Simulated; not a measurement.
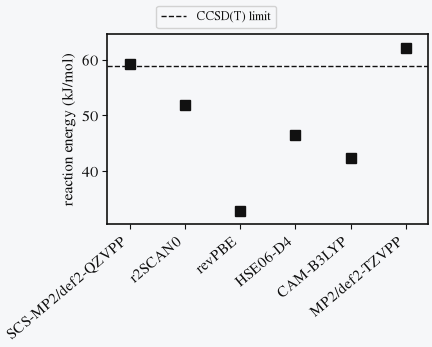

Electronic reaction energy of AlH₂O₂F ([OH][Al]([OH])[F]) + C₂H₅ClGe (C[CH2][Ge][Cl]) [singlet] → C₂H₇AlO₂ (C[CH2][Al]([OH])[OH]) + GeClF ([F][Ge][Cl]) [singlet] (SMILES in brackets) at several levels (functionals in def2-TZVPP unless a basis is named), isolated molecules at PBE0-D4 triple-zeta geometries, minima by their frequencies, no zero-point or thermal terms. The line is frozen-core CCSD(T) at the basis limit (MP2 extrapolated from triple and quadruple zeta, plus CCSD(T) less MP2 in a smaller set). No dispersion term is added to r2SCAN0, revPBE and CAM-B3LYP. The distance of SCS-MP2/def2-QZVPP and MP2/def2-TZVPP to the limit includes basis error.

What range do the values span, the line included?

Answer. From 32.8 kJ/mol (revPBE) to 62.2 kJ/mol (MP2/def2-TZVPP).

Give the values.

Answer.
| level | kJ/mol | less CCSD(T) limit |
| --- | --- | --- |
| SCS-MP2/def2-QZVPP | 59.2 | 0.3 |
| r2SCAN0 | 51.9 | −7.1 |
| revPBE | 32.8 | −26.1 |
| HSE06-D4 | 46.5 | −12.4 |
| CAM-B3LYP | 42.3 | −16.6 |
| MP2/def2-TZVPP | 62.2 | 3.3 |
| CCSD(T) limit | 58.9 | 0.0 |

Caveats: no scalar relativity up to krypton; outer-core shells are correlated without core-valence functions, which makes the correlated values less sure; one conformer of each flexible molecule.
